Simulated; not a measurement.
# The potential across Cl/Cu(100)

A slab of Cl/Cu(100) between vacuum on both sides (PBE, 6 × 6 k-points in the plane). The curve is the electrostatic potential energy of an electron, averaged over planes parallel to the surface; zero is the Fermi level.

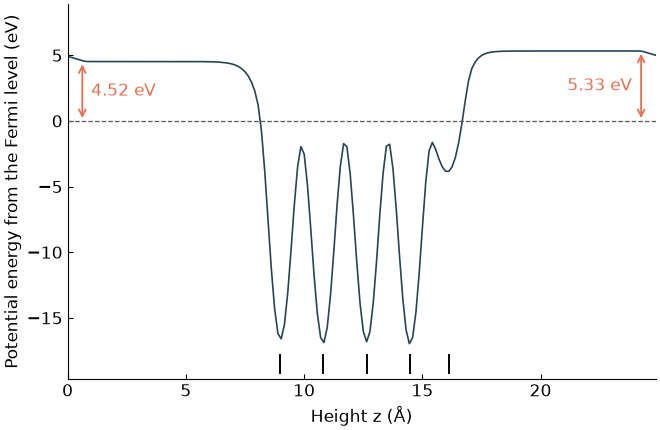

Away from the slab the potential is flat, and its height above the Fermi level is the work function: 5.33 eV on the upper face and 4.52 eV on the lower one. The difference of 0.81 eV is the step that the slab's dipole makes between its two sides. The kink at the cell's edge is the counter-step of the dipole correction. The ticks at the foot mark the five atomic layers, the adsorbate among them, 7.1 Å from the first to the last. There is one Cl atom to 13.0 Å² of surface. Cl sits on the upper face alone, in hollows; whether it would rather sit elsewhere isn't told here. The lower face is bare. Near the atoms the curve depends on how their cores are smoothed; only its flat parts count here. With so few layers the work function can still change by about a tenth of an eV as the slab grows.

Unless a measurement is named, the values are calculated.

Measured cost: 2.7 min on 4 threads of Arm Neoverse V1, shared host (relaxation of atoms and DOS, PBE, Cu8Cl, 18 atoms, k-mesh 6×6×1, cutoff 420 eV).
